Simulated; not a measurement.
Single-point calculation, with input and output: Bi2Se3

System: Bi2Se3 (slab, 15 atoms in the cell).
Method: DFT PBE+D3(BJ), spin-orbit coupling, plane waves, PAW.

The run did not end well. It belongs to a series of runs on one base structure; here: bands of the relaxed slab with spin-orbit coupling.

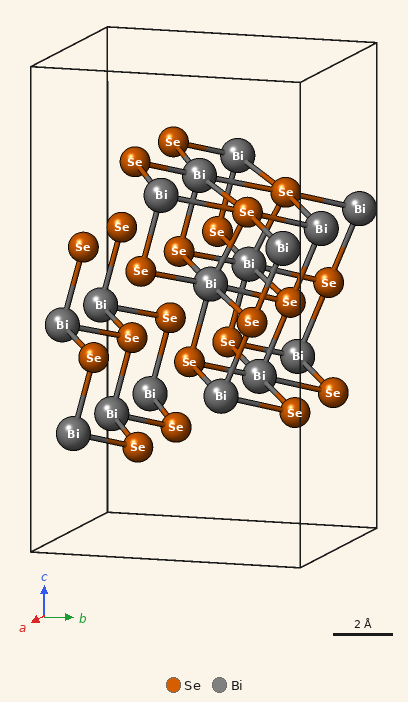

The structure (ball-and-stick view of the 2 × 1 repeat of the cell, with the vacuum cut short, seen slightly off an axis). An atom can appear more than once, as a periodic image.

Outcome:

| quantity | value |
| --- | --- |
| outcome | stopped at the time limit |
| hardware | 8 threads of Arm Neoverse V1, 24 GiB of memory available, shared host |
| wall time | 47 min (CPU time 6.1 h) |
| peak memory | 14 GiB |

The run was cut off by its time limit, so the output is incomplete.

The input:
```yaml
crystal:
  lattice:
    - [4.1436099656, 0.0, 0.0]
    - [0.0, 9.7896844963, 0.0]
    - [0.0, 0.0, 24.8909695247]
  atoms:
    - { symbol: Se, position: [0.5, 0.3259118657, 0.29956834] }
    - { symbol: Bi, position: [0.0, 0.1581562874, 0.3290174652] }
    - { symbol: Se, position: [0.5, 0.90899467, 0.3611722119] }
    - { symbol: Bi, position: [0.0, 0.705942772, 0.3936229283] }
    - { symbol: Se, position: [0.5, 0.5177811896, 0.4237931405] }
    - { symbol: Se, position: [0.0, 0.2333987206, 0.4374801836] }
    - { symbol: Bi, position: [0.5, 0.045884983, 0.465272593] }
    - { symbol: Se, position: [0.0, 0.8208485505, 0.4999999881] }
    - { symbol: Bi, position: [0.5, 0.5958120588, 0.5347274144] }
    - { symbol: Se, position: [0.0, 0.4082983495, 0.5625198138] }
    - { symbol: Se, position: [0.5, 0.1239159219, 0.576206873] }
    - { symbol: Bi, position: [0.0, 0.9357543013, 0.6063770588] }
    - { symbol: Se, position: [0.5, 0.7327024963, 0.6388277918] }
    - { symbol: Bi, position: [0.0, 0.483540765, 0.6709825371] }
    - { symbol: Se, position: [0.5, 0.3157851994, 0.7004316604] }
basis:
  ecutwfc: 420
kpoints:
  mp_grid: { grid: [8, 4, 1] }
  band_path:
    path: [[0.5, 0, 0], [0, 0, 0], [0, 0.5, 0], [0.5, 0.5, 0], [0, 0, 0]]
    npoints: 12
hamiltonian:
  xc: pbe
  dispersion: d3bj
scf:
  occupations: { method: gaussian, width: 0.05 }
  n_extra_bands: 72
output:
  forces: true
  eigenvalues: true
  populations: true
  fatbands: true
  write_density: true
  write_potential: true
  elf: true
  volumetric_format: npy
magnetization:
  noncollinear: true
  spin_orbit: true
efield:
  axis: 3
  dipole_correction: true
  ramp_width: 0.04
```

Command:
```bash
dft run input.yaml --threads 8 --pin off --max-ram 15360MiB --backend cpu --events-out ev --progress --plain --runs-dir out
```

The program's output:
```
scf.n_extra_bands = 72 over 234 filled bands (N_el = 234.0): the run solves 306 bands
Engine: dft, aarch64-unknown-linux-gnu
Pseudopotentials: kind: paw_fr
Pseudopotential: Se, paw_fr, valence charge 16, recommended cutoff 420 eV (normal), Se.paw#standard-fr
Pseudopotential: Bi, paw_fr, valence charge 15, recommended cutoff 420 eV (normal), Bi.paw#standard-fr
Functional definition: PBE
  parameter kappa = 0.804
  parameter beta = 0.06672455060314922
  exchange = pbe_x(kappa = kappa, mu = beta*pi^2/3)
  correlation = pbe_c(beta = beta)
non-collinear run that drives no moment, with spin-orbit: no starting moment large enough to seed its density (crystal.atoms[].spin), no starting occupations that ask for one, no magnetisation constraint and no magnetic field, so the semilocal B_xc is pinned to zero
Crystal: 15 atoms, lattice volume = 1009.693 Å³
Basis set: ecut = 420 eV, 19707 PW (Γ), exchange–correlation on 60×144×360 points (8 copies of the dense FFT grid, shifted against one another)
Bands: 306, of which v1, the nominal top of the filled ones, is band 234 counted from 1 (233 counted from 0)
Symmetry: 2 space group operations + 2 with time reversal
k-points: 15 of 32 (time reversal used)
Projection manifold: j_resolved (fully-relativistic pseudo-atomic orbitals)
Non-local potential: Se, projectors of the file, l = 0: 2, l = 1: 4, l = 2: 6, l = 3: 2
Non-local potential: Bi, projectors of the file, l = 0: 2, l = 1: 4, l = 2: 4, l = 3: 4
PAW form: soft (Blöchl's): semilocal exchange-correlation on the pseudo side does not see the compensation charge
PAW one-centre angular grid: Se, 590 points (default); XC on 96 Gauss nodes
PAW one-centre angular grid: Bi, 590 points (default); XC on 96 Gauss nodes
Initial density: superposition of atomic densities (neutral atoms: chi_scale 0, normalization atom)
Initial wavefunctions: pseudopotential atomic-orbital guess
Functional: x = pbe(κ = 0.804, μ = 0.2195149727645171), c = pbe(β = 0.06672455060314922)
SCF iter   1: F=—  HF=-123863.631590 eV  |F-HF|=—  |Δ(HF+E_count)|=         —  Δρ=2.04e-2  dr2=1.07e1  dr2_m=0.00e0 (ungated)  ethr=3.10e-3  |M|=0.00e0 ∫|m|=0.00e0 μB  |m|>n=0.0e0 m-floor=0.0e0 τ_xc=0.0e0  β_m=0.30  p=-0.000 e·Å  D=-7.73e-12 V/Å  ΔV_dip=0.00 eV  dr2_dipole=7.23e-8  V_vac-E_F(+/−)=5.52/5.52 eV  ⟨swp⟩=7.0  Hψ=19260  notcnv=0  defer=610
efield: sawtooth ramp at fractional position 0.9800 (placed from the atoms, in the widest stretch of the axis that holds none; the zero of the levels goes with the place), width 0.0400; the density the first Hamiltonian is built on has a dipole p = -0.000 e·Å; the dipole correction subtracts the counter field D = -7.73e-12 V/Å, which shifts the + side's vacuum level by +0.00 eV against the − side's; the planar-averaged density in the ramp window peaks in size at 2.8e-6 e/Å³
preconditioner: auto → Resta (q_TF=auto, 2.138 Å⁻¹)  ε∞=2.0  [insulator: Δε(μ)=0.883 eV  Ē_g=10.637 eV  σ=0.050 eV  W_gap=1.00  n_scr=184 (ndim 8)  ℏωp=10.7 eV  f_vac=0.540  D(μ)=0.00/eV (n_scr^D=0)  ε∞_Penn≈2.0  vacuum switching on, ρ_ref=8.2e-3 e/Å³]
spin=Noncollinear: Resta preconditioning applied to the charge; magnetization (m_x, m_y, m_z) channels mix plain (no charge-response kernel on spin).
SCF iter   2: F=—  HF=-123861.420887 eV  |F-HF|=—  |Δ(HF+E_count)|=    2.21e0  Δρ=9.96e-3  dr2=1.84e0  dr2_m=0.00e0 (ungated)  ethr=3.10e-3  |M|=0.00e0 ∫|m|=0.00e0 μB  |m|>n=0.0e0 m-floor=0.0e0 τ_xc=0.0e0  β_m=0.37  p=0.000 e·Å  D=2.57e-5 V/Å  ΔV_dip=-0.00 eV  dr2_dipole=4.23e-7  V_vac-E_F(+/−)=5.59/5.59 eV  ⟨swp⟩=2.7  Hψ=5153  notcnv=0  defer=988
SCF iter   3: F=—  HF=-123861.114399 eV  |F-HF|=—  |Δ(HF+E_count)|=   3.06e-1  Δρ=5.38e-3  dr2=4.67e-1  dr2_m=0.00e0 (ungated)  ethr=7.85e-4  |M|=0.00e0 ∫|m|=0.00e0 μB  |m|>n=0.0e0 m-floor=0.0e0 τ_xc=0.0e0  β_m=0.38  p=-0.000 e·Å  D=-7.99e-5 V/Å  ΔV_dip=0.00 eV  dr2_dipole=5.44e-6  V_vac-E_F(+/−)=5.37/5.37 eV  ⟨swp⟩=3.3  Hψ=4812  notcnv=0  defer=988
SCF iter   4: F=—  HF=-123861.078121 eV  |F-HF|=—  |Δ(HF+E_count)|=   3.63e-2  Δρ=3.01e-3  dr2=1.01e-1  dr2_m=0.00e0 (ungated)  ethr=2.00e-4  |M|=0.00e0 ∫|m|=0.00e0 μB  |m|>n=0.0e0 m-floor=0.0e0 τ_xc=0.0e0  β_m=0.48  p=0.001 e·Å  D=1.87e-4 V/Å  ΔV_dip=-0.00 eV  dr2_dipole=3.38e-5  V_vac-E_F(+/−)=5.28/5.29 eV  ⟨swp⟩=2.5  Hψ=4580  notcnv=0  defer=982
SCF iter   5: F=—  HF=-123861.091840 eV  |F-HF|=—  |Δ(HF+E_count)|=   1.37e-2  Δρ=1.32e-3  dr2=7.63e-2  dr2_m=0.00e0 (ungated)  ethr=4.33e-5  |M|=0.00e0 ∫|m|=0.00e0 μB  |m|>n=0.0e0 m-floor=0.0e0 τ_xc=0.0e0  β_m=0.41  p=-0.006 e·Å  D=-1.02e-3 V/Å  ΔV_dip=0.03 eV  dr2_dipole=9.97e-4  V_vac-E_F(+/−)=5.29/5.26 eV  ⟨swp⟩=2.1  Hψ=4891  notcnv=0  defer=982
SCF iter   6: F=—  HF=-123861.087495 eV  |F-HF|=—  |Δ(HF+E_count)|=   4.34e-3  Δρ=5.32e-4  dr2=8.11e-3  dr2_m=0.00e0 (ungated)  ethr=3.26e-5  |M|=0.00e0 ∫|m|=0.00e0 μB  |m|>n=0.0e0 m-floor=0.0e0 τ_xc=0.0e0  β_m=0.46  p=0.008 e·Å  D=1.48e-3 V/Å  ΔV_dip=-0.04 eV  dr2_dipole=2.05e-3  V_vac-E_F(+/−)=5.17/5.21 eV  ⟨swp⟩=1.9  Hψ=4543  notcnv=0  defer=982
SCF iter   7: F=—  HF=-123861.089646 eV  |F-HF|=—  |Δ(HF+E_count)|=   2.15e-3  Δρ=4.05e-4  dr2=2.29e-2  dr2_m=0.00e0 (ungated)  ethr=3.47e-6  |M|=0.00e0 ∫|m|=0.00e0 μB  |m|>n=0.0e0 m-floor=0.0e0 τ_xc=0.0e0  β_m=0.33  p=-0.020 e·Å  D=-3.65e-3 V/Å  ΔV_dip=0.09 eV  dr2_dipole=1.27e-2  V_vac-E_F(+/−)=5.24/5.15 eV  ⟨swp⟩=2.0  Hψ=4471  notcnv=0  defer=982  recentre
SCF iter   8: F=—  HF=-123861.087879 eV  |F-HF|=—  |Δ(HF+E_count)|=   1.77e-3  Δρ=2.59e-4  dr2=1.70e-3  dr2_m=0.00e0 (ungated)  ethr=3.47e-6  |M|=0.00e0 ∫|m|=0.00e0 μB  |m|>n=0.0e0 m-floor=0.0e0 τ_xc=0.0e0  β_m=0.35  p=0.005 e·Å  D=8.56e-4 V/Å  ΔV_dip=-0.02 eV  dr2_dipole=6.89e-4  V_vac-E_F(+/−)=5.19/5.21 eV  ⟨swp⟩=2.0  Hψ=4319  notcnv=0  defer=982
SCF iter   9: F=—  HF=-123861.088063 eV  |F-HF|=—  |Δ(HF+E_count)|=   1.84e-4  Δρ=1.02e-4  dr2=1.19e-4  dr2_m=0.00e0 (ungated)  ethr=7.28e-7  |M|=0.00e0 ∫|m|=0.00e0 μB  |m|>n=0.0e0 m-floor=0.0e0 τ_xc=0.0e0  β_m=0.50  p=0.001 e·Å  D=1.33e-4 V/Å  ΔV_dip=-0.00 eV  dr2_dipole=1.75e-5  V_vac-E_F(+/−)=5.19/5.20 eV  ⟨swp⟩=2.0  Hψ=4032  notcnv=0  defer=982
SCF iter  10: F=—  HF=-123861.088153 eV  |F-HF|=—  |Δ(HF+E_count)|=   8.98e-5  Δρ=3.54e-5  dr2=1.36e-5  dr2_m=0.00e0 (ungated)  ethr=5.09e-8  |M|=0.00e0 ∫|m|=0.00e0 μB  |m|>n=0.0e0 m-floor=0.0e0 τ_xc=0.0e0  β_m=0.60  p=0.000 e·Å  D=6.13e-6 V/Å  ΔV_dip=-0.00 eV  dr2_dipole=1.69e-8  V_vac-E_F(+/−)=5.19/5.19 eV  ⟨swp⟩=2.0  Hψ=4694  notcnv=0  defer=982
SCF iter  11: F=—  HF=-123861.088412 eV  |F-HF|=—  |Δ(HF+E_count)|=   2.60e-4  Δρ=1.68e-5  dr2=1.17e-5  dr2_m=0.00e0 (ungated)  ethr=5.82e-9  |M|=0.00e0 ∫|m|=0.00e0 μB  |m|>n=0.0e0 m-floor=0.0e0 τ_xc=0.0e0  β_m=0.49  p=-0.000 e·Å  D=-6.53e-6 V/Å  ΔV_dip=0.00 eV  dr2_dipole=8.21e-10  V_vac-E_F(+/−)=5.19/5.19 eV  ⟨swp⟩=2.1  Hψ=6996  notcnv=0  defer=982
SCF iter  12: F=—  HF=-123861.088412 eV  |F-HF|=—  |Δ(HF+E_count)|=   5.50e-7  Δρ=6.18e-6  dr2=1.28e-6  dr2_m=0.00e0 (ungated)  ethr=5.01e-9  |M|=0.00e0 ∫|m|=0.00e0 μB  |m|>n=0.0e0 m-floor=0.0e0 τ_xc=0.0e0  β_m=0.45  p=0.000 e·Å  D=1.48e-6 V/Å  ΔV_dip=-0.00 eV  dr2_dipole=1.73e-12  V_vac-E_F(+/−)=5.19/5.19 eV  ⟨swp⟩=2.0  Hψ=4420  notcnv=0  defer=982
SCF iter  13: F=—  HF=-123861.088412 eV  |F-HF|=—  |Δ(HF+E_count)|=   2.01e-7  Δρ=3.23e-6  dr2=1.78e-7  dr2_m=0.00e0 (ungated)  ethr=5.47e-10  |M|=0.00e0 ∫|m|=0.00e0 μB  |m|>n=0.0e0 m-floor=0.0e0 τ_xc=0.0e0  β_m=0.52  p=0.000 e·Å  D=5.27e-8 V/Å  ΔV_dip=-0.00 eV  dr2_dipole=1.40e-11  V_vac-E_F(+/−)=5.19/5.19 eV  ⟨swp⟩=2.0  Hψ=4512  notcnv=0  defer=982
SCF iter  14: F=—  HF=-123861.088412 eV  |F-HF|=—  |Δ(HF+E_count)|=   1.28e-7  Δρ=1.84e-6  dr2=1.46e-7  dr2_m=0.00e0 (ungated)  ethr=4.27e-11  |M|=0.00e0 ∫|m|=0.00e0 μB  |m|>n=0.0e0 m-floor=0.0e0 τ_xc=0.0e0  β_m=0.44  p=0.000 e·Å  D=1.57e-6 V/Å  ΔV_dip=-0.00 eV  dr2_dipole=1.93e-9  V_vac-E_F(+/−)=5.19/5.19 eV  ⟨swp⟩=39.3  Hψ=42703  notcnv=0
SCF iter  15: F=-123861.088412 eV  HF=-123861.088412 eV  |F-HF|=4.63e-8  |Δ(HF+E_count)|=   1.53e-8  Δρ=8.07e-7  dr2=3.98e-8  dr2_m=0.00e0 (ungated)  ethr=4.27e-11  |M|=0.00e0 ∫|m|=0.00e0 μB  |m|>n=0.0e0 m-floor=0.0e0 τ_xc=0.0e0  p=0.000 e·Å  D=4.27e-6 V/Å  ΔV_dip=-0.00 eV  dr2_dipole=1.82e-8  V_vac-E_F(+/−)=5.19/5.19 eV  ⟨swp⟩=11.3  Hψ=26894  notcnv=0
SCF 1 converged in 15 iterations: F = -123861.088412 eV  dr2 = 3.98e-8
  greatest PAW one-centre occupation: 0.999 electrons in one spin orbital (limit 2), on the Se atom at site 5 (counted from 0), in its partial waves of l = 2
```

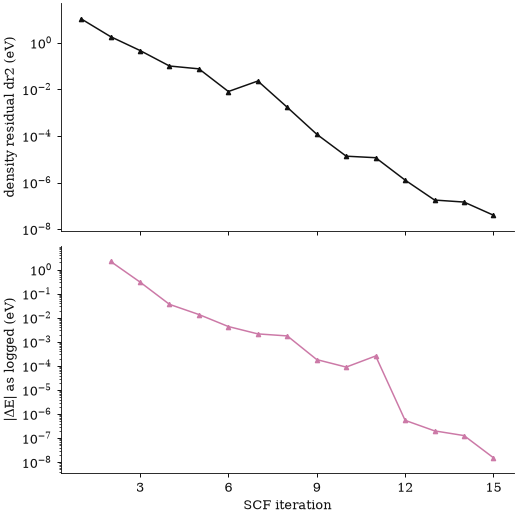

Convergence of the self-consistent field: density residual dr2 and size of the energy change against the SCF iteration. The run ended after 15 iterations.

```
NSCF: frozen V_eff on 49 k-points
efield: sawtooth ramp at fractional position 0.9800 (kept from the solve that this one continues, or follows in the run), width 0.0400; the density the first Hamiltonian is built on has a dipole p = 0.000 e·Å; the dipole correction subtracts the counter field D = 4.27e-6 V/Å, which shifts the + side's vacuum level by -0.00 eV against the − side's; the planar-averaged density in the ramp window peaks in size at 2.9e-6 e/Å³
```
